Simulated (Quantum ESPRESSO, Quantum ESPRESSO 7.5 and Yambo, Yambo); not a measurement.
**A GW chain in Yambo: ZrSeS (1T monolayer (Janus))**

Wanted: ground state, empty states, screening and self-energy for ZrSeS (1T monolayer (Janus)).

Method: PBE and many-body steps on it, plane waves, in Quantum ESPRESSO 7.5 and Yambo 5.3.0.

### 1. The starting structure

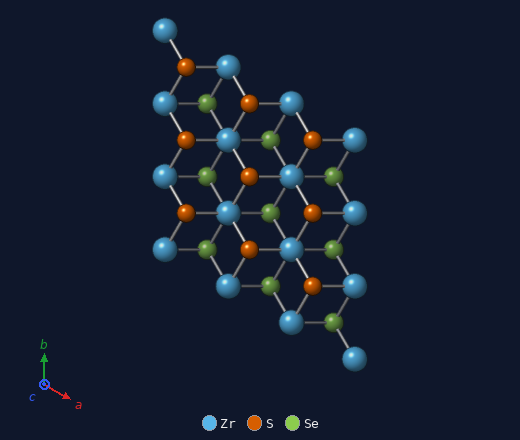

The starting structure, seen from above (zirconium blue, sulfur orange, selenium green). 3×3×1 cells are drawn. Some periodic images of atoms are drawn too.

The cell holds 3 atoms: 1 Zr, 1 S and 1 Se. Cell: a = 3.748 Å, b = 3.748 Å, c = 16.000 Å, α = 90.0°, β = 90.0°, γ = 120.0°. Vacuum lies along c.

The structure was relaxed with PBE. The runs that relaxed it are not among those shown.

### 2. Ground state

This step: Quantum ESPRESSO 7.5; DFT, PBE, plane waves, norm-conserving pseudopotentials.

The ground-state density comes first.

File pw.in:

```
&control
  calculation = 'scf'
  prefix = 'x'
  outdir = 'o'
  pseudo_dir = 'pseudo'
/
&system
  ibrav = 0
  nat = 3
  ntyp = 3
  ecutwfc = 78.0
  nbnd = 22
  force_symmorphic = .true.
/
&electrons
  conv_thr = 1e-10
  electron_maxstep = 80
  mixing_beta = 0.5
/
ATOMIC_SPECIES
  Zr 91.224 Zr.upf
  S 32.06 S.upf
  Se 78.971 Se.upf
CELL_PARAMETERS angstrom
  3.7479511334 0.0000000002 0.0000000000
  -1.8739755668 3.2458208936 0.0000000000
  0.0000000000 0.0000000000 16.0000000000
ATOMIC_POSITIONS crystal
  Zr 0.0000000000 0.0000000000 0.5051880381
  S 0.3333333333 0.6666666667 0.5917511271
  Se 0.6666666667 0.3333333333 0.4030608348
K_POINTS automatic
  9 9 1 0 0 0
```

The run is started by

```sh
> OMP_NUM_THREADS=1 mpirun -n 4 pw.x -nk 4 -in pw.in > pw.out
```

Output:

```text
Program PWSCF v.7.5 starts

     This program is part of the open-source Quantum ESPRESSO suite
     for quantum simulation of materials; please cite
         "P. Giannozzi et al., J. Phys.:Condens. Matter 21 395502 (2009);
         "P. Giannozzi et al., J. Phys.:Condens. Matter 29 465901 (2017);
         "P. Giannozzi et al., J. Chem. Phys. 152 154105 (2020);
     in publications or presentations arising from this work. More details at
     Message from routine setup:
     using ibrav=0 with symmetry is DISCOURAGED, use correct ibrav instead

     G-vector sticks info

     bravais-lattice index     =            0
     lattice parameter (alat)  =       7.0826  a.u.
     unit-cell volume          =    1313.5151 (a.u.)^3
     number of atoms/cell      =            3
     number of atomic types    =            3
     number of electrons       =        34.00
     number of Kohn-Sham states=           22
     kinetic-energy cutoff     =      78.0000  Ry
     charge density cutoff     =     312.0000  Ry
     scf convergence threshold =      1.0E-10
     mixing beta               =       0.5000
     number of iterations used =            8  plain     mixing
     Exchange-correlation= PBE
                           (   1   4   3   4   0   0   0)

     celldm(1)=   7.082601  celldm(2)=   0.000000  celldm(3)=   0.000000
     celldm(4)=   0.000000  celldm(5)=   0.000000  celldm(6)=   0.000000

     crystal axes: (cart. coord. in units of alat)
               a(1) = (   1.000000   0.000000   0.000000 )
               a(2) = (  -0.500000   0.866025   0.000000 )
               a(3) = (   0.000000   0.000000   4.268999 )

     reciprocal axes: (cart. coord. in units 2 pi/alat)
               b(1) = (  1.000000  0.577350 -0.000000 )
               b(2) = ( -0.000000  1.154701  0.000000 )
               b(3) = (  0.000000 -0.000000  0.234247 )
     Pseudo is Norm-conserving + core correction, Zval = 12.0
     Generated using ONCVPSP code by D. R. Hamann
     Using radial grid of 1622 points,  6 beta functions with:
     Pseudo is Norm-conserving + core correction, Zval =  6.0
     Generated using ONCVPSP code by D. R. Hamann
     Using radial grid of 1146 points,  6 beta functions with:
     Pseudo is Norm-conserving + core correction, Zval = 16.0
     Generated using ONCVPSP code by D. R. Hamann
     Using radial grid of 1214 points,  6 beta functions with:
     Zr               12.00    91.22400     Zr( 1.00)
     S                 6.00    32.06000     S ( 1.00)
     Se               16.00    78.97100     Se( 1.00)

      6 Sym. Ops. (no inversion) found

   Cartesian axes

     site n.     atom                  positions (alat units)
         1        Zr     tau(   1) = (   0.0000000   0.0000000   2.1566473  )
         2        S      tau(   2) = (  -0.0000000   0.5773503   2.5261850  )
         3        Se     tau(   3) = (   0.5000000   0.2886751   1.7206663  )

     number of k points=    12
                       cart. coord. in units 2pi/alat
        k(    1) = (   0.0000000   0.0000000   0.0000000), wk =   0.0246914
        k(    2) = (  -0.0000000   0.1283001   0.0000000), wk =   0.1481481
        k(    3) = (  -0.0000000   0.2566001   0.0000000), wk =   0.1481481
        k(    4) = (  -0.0000000   0.3849002   0.0000000), wk =   0.1481481
        k(    5) = (  -0.0000000   0.5132002   0.0000000), wk =   0.1481481
        k(    6) = (   0.1111111   0.1924501   0.0000000), wk =   0.1481481
        k(    7) = (   0.1111111   0.3207501   0.0000000), wk =   0.2962963
        k(    8) = (   0.1111111   0.4490502   0.0000000), wk =   0.2962963
        k(    9) = (   0.1111111   0.5773503   0.0000000), wk =   0.1481481
        k(   10) = (   0.2222222   0.3849002   0.0000000), wk =   0.1481481
        k(   11) = (   0.2222222   0.5132002   0.0000000), wk =   0.2962963
        k(   12) = (   0.3333333   0.5773503   0.0000000), wk =   0.0493827

     Dense  grid:   122137 G-vectors     FFT dimensions: (  40,  40, 180)

     Initial potential from superposition of free atoms

     starting charge      33.9975, renormalised to      34.0000
     Starting wfcs are   23 randomized atomic wfcs

     per-process dynamical memory:    87.7 Mb

     Self-consistent Calculation

     iteration #  1     ecut=    78.00 Ry     beta= 0.50

     Threshold (ethr) on eigenvalues was too large:
     Diagonalizing with lowered threshold

     total energy              =    -366.06464878 Ry
     estimated scf accuracy    <       0.17016893 Ry

     iteration #  2     ecut=    78.00 Ry     beta= 0.50

     total energy              =    -366.08382888 Ry
     estimated scf accuracy    <       0.08691517 Ry

     iteration #  3     ecut=    78.00 Ry     beta= 0.50

     total energy              =    -366.10524653 Ry
     estimated scf accuracy    <       0.02371322 Ry

     iteration #  4     ecut=    78.00 Ry     beta= 0.50

     total energy              =    -366.10758083 Ry
     estimated scf accuracy    <       0.00255916 Ry

     iteration #  5     ecut=    78.00 Ry     beta= 0.50

     total energy              =    -366.10804041 Ry
     estimated scf accuracy    <       0.00332417 Ry

     iteration #  6     ecut=    78.00 Ry     beta= 0.50

     total energy              =    -366.10838323 Ry
     estimated scf accuracy    <       0.00008827 Ry

     iteration #  7     ecut=    78.00 Ry     beta= 0.50

     total energy              =    -366.10840112 Ry
     estimated scf accuracy    <       0.00000293 Ry

     iteration #  8     ecut=    78.00 Ry     beta= 0.50

     total energy              =    -366.10840205 Ry
     estimated scf accuracy    <       0.00000077 Ry

     iteration #  9     ecut=    78.00 Ry     beta= 0.50

     total energy              =    -366.10840211 Ry
     estimated scf accuracy    <       0.00000010 Ry

     iteration # 10     ecut=    78.00 Ry     beta= 0.50

     total energy              =    -366.10840214 Ry
     estimated scf accuracy    <       0.00000002 Ry

     iteration # 11     ecut=    78.00 Ry     beta= 0.50

     total energy              =    -366.10840214 Ry
     estimated scf accuracy    <          4.9E-10 Ry

     iteration # 12     ecut=    78.00 Ry     beta= 0.50

     total energy              =    -366.10840214 Ry
     estimated scf accuracy    <          2.1E-10 Ry

     iteration # 13     ecut=    78.00 Ry     beta= 0.50

     End of self-consistent calculation

          k = 0.0000 0.0000 0.0000 ( 15169 PWs)   bands (ev):

   -49.9517 -47.2252 -47.2252 -47.2106 -47.2106 -47.2010 -27.9931 -27.8740
   -27.8740 -13.4005 -12.3990  -4.5966  -3.4636  -3.4636  -1.7113  -0.6279
    -0.6279   0.6364   0.6364   1.4524   4.1066   4.1066

          k =-0.0000 0.1283 0.0000 ( 15195 PWs)   bands (ev):

   -49.9502 -47.2251 -47.2251 -47.2106 -47.2106 -47.2010 -27.9877 -27.8987
   -27.8793 -13.2887 -12.4047  -4.4513  -3.7049  -3.4036  -1.5875  -1.3395
    -0.9842   0.7137   1.0540   1.6711   3.5272   4.0247

          k =-0.0000 0.2566 0.0000 ( 15275 PWs)   bands (ev):

   -49.9463 -47.2249 -47.2249 -47.2107 -47.2106 -47.2009 -27.9752 -27.9593
   -27.8927 -12.9987 -12.4123  -4.1884  -3.9449  -3.2871  -2.7505  -1.4388
    -1.2944   0.5229   1.6419   2.0025   3.2972   3.9828

          k =-0.0000 0.3849 0.0000 ( 15259 PWs)   bands (ev):

     [... further k-points ...]

     highest occupied, lowest unoccupied level (ev):    -0.6279    0.1489

!    total energy              =    -366.10840214 Ry
     estimated scf accuracy    <          9.5E-12 Ry

     The total energy is the sum of the following terms:
     one-electron contribution =   -1059.91961547 Ry
     hartree contribution      =     527.90440221 Ry
     xc contribution           =     -74.78700166 Ry
     ewald contribution        =     240.69381278 Ry

     convergence has been achieved in  13 iterations

     XML data file, charge density, pseudopotentials, collected wavefunctions

=------------------------------------------------------------------------------=
   JOB DONE.
=------------------------------------------------------------------------------=
```

It took 18 s on 4 MPI ranks of Arm Neoverse V2, shared host; peak memory 0.61 GiB; 74 s of CPU time.

Numbers from this step:

* total energy: -4981.1586 eV
* gap: 0.7768 eV
* k of the valence top: 0, 0, 0
* k of the conduction bottom: 0, 0.4444, 0
* least direct gap: 1.264 eV

The gap is indirect, with the least direct gap 0.49 eV higher.

### 3. Bands along the symmetry lines

The cheap functional maps the bands first; the places of the edges decide which points the dearer methods must see.

File pw.in:

```
&control
  calculation = 'bands'
  prefix = 'x'
  outdir = 'o'
  pseudo_dir = 'pseudo'
/
&system
  ibrav = 0
  nat = 3
  ntyp = 3
  ecutwfc = 78.0
  nbnd = 23
  force_symmorphic = .true.
/
&electrons
  conv_thr = 1e-9
  electron_maxstep = 80
  diago_full_acc = .true.
  diago_thr_init = 5e-6
/
ATOMIC_SPECIES
  Zr 91.224 Zr.upf
  S 32.06 S.upf
  Se 78.971 Se.upf
CELL_PARAMETERS angstrom
  3.7479511334 0.0000000002 0.0000000000
  -1.8739755668 3.2458208936 0.0000000000
  0.0000000000 0.0000000000 16.0000000000
ATOMIC_POSITIONS crystal
  Zr 0.0000000000 0.0000000000 0.5051880381
  S 0.3333333333 0.6666666667 0.5917511271
  Se 0.6666666667 0.3333333333 0.4030608348
K_POINTS crystal
  25
  0.00000000 0.00000000 0.00000000 1
  0.06250000 0.00000000 0.00000000 1
  0.12500000 0.00000000 0.00000000 1
  0.18750000 0.00000000 0.00000000 1
  0.25000000 0.00000000 0.00000000 1
  0.31250000 0.00000000 0.00000000 1
  0.37500000 0.00000000 0.00000000 1
  0.43750000 0.00000000 0.00000000 1
  0.50000000 0.00000000 0.00000000 1
  0.47916667 0.04166667 0.00000000 1
  0.45833333 0.08333333 0.00000000 1
  0.43750000 0.12500000 0.00000000 1
  0.41666666 0.16666666 0.00000000 1
  0.39583333 0.20833333 0.00000000 1
  0.37500000 0.25000000 0.00000000 1
  0.35416666 0.29166666 0.00000000 1
  0.33333333 0.33333333 0.00000000 1
  0.29166666 0.29166666 0.00000000 1
  0.25000000 0.25000000 0.00000000 1
  0.20833333 0.20833333 0.00000000 1
  0.16666666 0.16666666 0.00000000 1
  0.12500000 0.12500000 0.00000000 1
  0.08333333 0.08333333 0.00000000 1
  0.04166667 0.04166667 0.00000000 1
  0.00000000 0.00000000 0.00000000 1
```

Output:

```text
[banner, memory and clock lines left out]
Program PWSCF v.7.5 starts

     Atomic positions and unit cell read from directory:
     o/x.save/

     Message from routine setup:
     using ibrav=0 with symmetry is DISCOURAGED, use correct ibrav instead

     G-vector sticks info

     bravais-lattice index     =            0
     lattice parameter (alat)  =       7.0826  a.u.
     unit-cell volume          =    1313.5151 (a.u.)^3
     number of atoms/cell      =            3
     number of atomic types    =            3
     number of electrons       =        34.00
     number of Kohn-Sham states=           23
     kinetic-energy cutoff     =      78.0000  Ry
     charge density cutoff     =     312.0000  Ry
     Exchange-correlation= PBE
                           (   1   4   3   4   0   0   0)

     celldm(1)=   7.082601  celldm(2)=   0.000000  celldm(3)=   0.000000
     celldm(4)=   0.000000  celldm(5)=   0.000000  celldm(6)=   0.000000

     crystal axes: (cart. coord. in units of alat)
               a(1) = (   1.000000   0.000000   0.000000 )
               a(2) = (  -0.500000   0.866025   0.000000 )
               a(3) = (   0.000000   0.000000   4.268999 )

     reciprocal axes: (cart. coord. in units 2 pi/alat)
               b(1) = (  1.000000  0.577350 -0.000000 )
               b(2) = ( -0.000000  1.154701  0.000000 )
               b(3) = (  0.000000 -0.000000  0.234247 )
     Pseudo is Norm-conserving + core correction, Zval = 12.0
     Generated using ONCVPSP code by D. R. Hamann
     Using radial grid of 1622 points,  6 beta functions with:
     Pseudo is Norm-conserving + core correction, Zval =  6.0
     Generated using ONCVPSP code by D. R. Hamann
     Using radial grid of 1146 points,  6 beta functions with:
     Pseudo is Norm-conserving + core correction, Zval = 16.0
     Generated using ONCVPSP code by D. R. Hamann
     Using radial grid of 1214 points,  6 beta functions with:
     Zr               12.00    91.22400     Zr( 1.00)
     S                 6.00    32.06000     S ( 1.00)
     Se               16.00    78.97100     Se( 1.00)

      6 Sym. Ops. (no inversion) found

   Cartesian axes

     site n.     atom                  positions (alat units)
         1        Zr     tau(   1) = (   0.0000000   0.0000000   2.1566473  )
         2        S      tau(   2) = (  -0.0000000   0.5773503   2.5261850  )
         3        Se     tau(   3) = (   0.5000000   0.2886751   1.7206663  )

     number of k points=    25
                       cart. coord. in units 2pi/alat
        k(    1) = (   0.0000000   0.0000000   0.0000000), wk =   0.0800000
        k(    2) = (   0.0625000   0.0360844   0.0000000), wk =   0.0800000
        k(    3) = (   0.1250000   0.0721688   0.0000000), wk =   0.0800000
[...]
[... 13 further rows ...]
        k(   24) = (   0.0416667   0.0721688   0.0000000), wk =   0.0800000
        k(   25) = (   0.0000000   0.0000000   0.0000000), wk =   0.0800000

     Dense  grid:   122137 G-vectors     FFT dimensions: (  40,  40, 180)

     The potential is recalculated from file :
     o/x.save/charge-density

     Starting wfcs are   23 randomized atomic wfcs

     Band Structure Calculation

     End of band structure calculation

          k = 0.0000 0.0000 0.0000 ( 15169 PWs)   bands (ev):

   -49.9517 -47.2251 -47.2251 -47.2106 -47.2106 -47.2010 -27.9931 -27.8740
   -27.8740 -13.4005 -12.3990  -4.5966  -3.4636  -3.4636  -1.7113  -0.6278
    -0.6278   0.6364   0.6364   1.4524   4.1066   4.1066   4.1863

          k = 0.0625 0.0361 0.0000 ( 15203 PWs)   bands (ev):

   -49.9512 -47.2251 -47.2251 -47.2106 -47.2106 -47.2010 -27.9914 -27.8821
[...]
-0.7685   0.7004   0.7976   1.5293   3.8371   4.0753   4.3214

          k = 0.1250 0.0722 0.0000 ( 15215 PWs)   bands (ev):

[...]
-1.0490   0.7034   1.1334   1.7165   3.4519   4.0104   4.6574

[...]
k = 0.0417 0.0722 0.0000 ( 15194 PWs)   bands (ev):

[...]
-0.8213   0.7580   0.7968   1.5552   3.7831   4.0478   4.3705

          k = 0.0000 0.0000 0.0000 ( 15169 PWs)   bands (ev):

   -49.9517 -47.2251 -47.2251 -47.2106 -47.2106 -47.2010 -27.9931 -27.8740
   -27.8740 -13.4005 -12.3990  -4.5966  -3.4636  -3.4636  -1.7113  -0.6278
    -0.6278   0.6364   0.6364   1.4524   4.1066   4.1066   4.1863

     XML data file, pseudopotentials, collected wavefunctions
```

Wall time 12 s (4 MPI ranks); peak memory 0.48 GiB; 49 s of CPU time.

This step gave:

```yaml
gap: 0.7574 eV
k_of_the_valence_top: 0, 0, 0
k_of_the_conduction_bottom: 0.5, 0, 0
least_direct_gap: 1.264 eV
```

The gap is 0.757 eV, −0.019 eV from the run before at this level.

Electronic bands along the path, in eV, zero at the top of the highest filled band:

```tsv
point	band 14	band 15	band 16	band 17	band 18	band 19	band 20	band 21
Γ	-2.84	-1.08	0.00	0.00	1.26	1.26	2.08	4.73
M	-2.66	-2.49	-1.41	-1.01	0.76	2.81	3.09	5.00
K	-3.27	-2.14	-1.93	-1.87	1.96	2.49	2.77	4.56
Γ	-2.84	-1.08	0.00	0.00	1.26	1.26	2.08	4.73
```

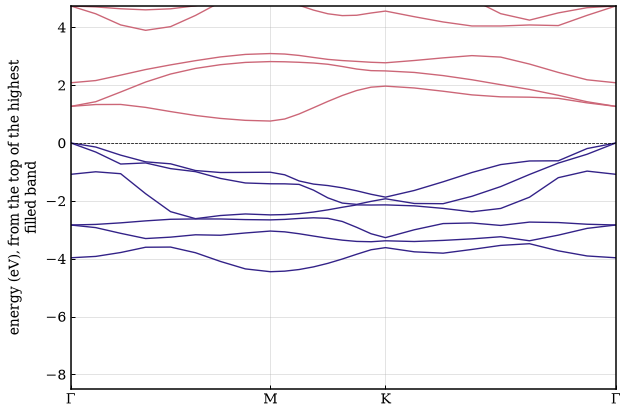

Electronic bands along the path; lines of filled and empty bands in two colours.

(Part 1 of 3 ends here.)

[Paths, hosts, dates, memory and timing lines, banners, echoed tables and standing remarks are left out of the program output.]

[Logs are printed without paths, hosts, clocks, repeated set-up lines and the standing remarks that a program may print on its own settings, such as how far it seeks lower states.]

[Runs of the session that timed out or met a known fault of the program may be left out.]

[Hosts, paths, dates, database ids (printed as entryN), source tags and the programs' standing remarks are cut or masked in the printed files.]
